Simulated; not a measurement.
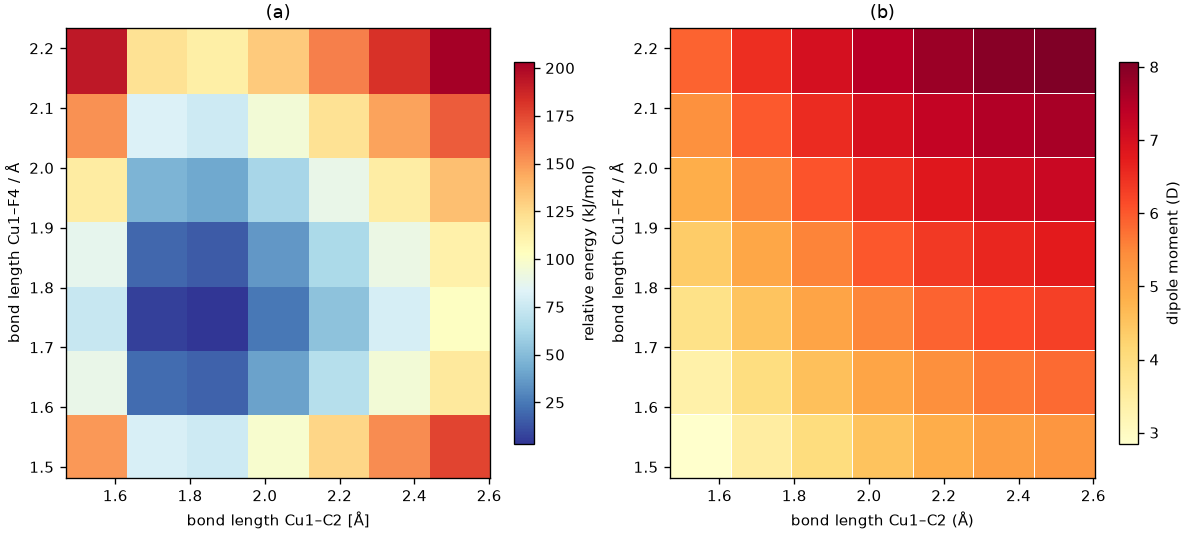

Cu(CO)F. First axis: bond length Cu1–C2. Second axis: bond length Cu1–F4. Nothing is relaxed (all other coordinates rigid). The grid has 7 × 7 points. Energies: kJ/mol, counted from the relaxed molecule at the same level. Theory: RKS wB97X-V/def2-SVP.

Panel (a) is the energy; panel (b) is the computed dipole moment, in D.

Drawn: one coloured cell a grid point.

### How does the dipole moment vary over the map, and what is it at the lowest grid point?

Leaving out the highest fifth of the energies, it runs from 3.36 D at bond length Cu1–C2 = 1.549 Å, bond length Cu1–F4 = 1.642 Å to 7.46 D at bond length Cu1–C2 = 2.036 Å, bond length Cu1–F4 = 2.180 Å. At the lowest grid point, bond length Cu1–C2 = 1.873 Å, bond length Cu1–F4 = 1.750 Å, it is 5.07 D.

Timing: the run behind this (4 atoms in its input) needed 7.5 min of wall time on one thread of Arm Neoverse V2. The host was shared, and the program was a development build.
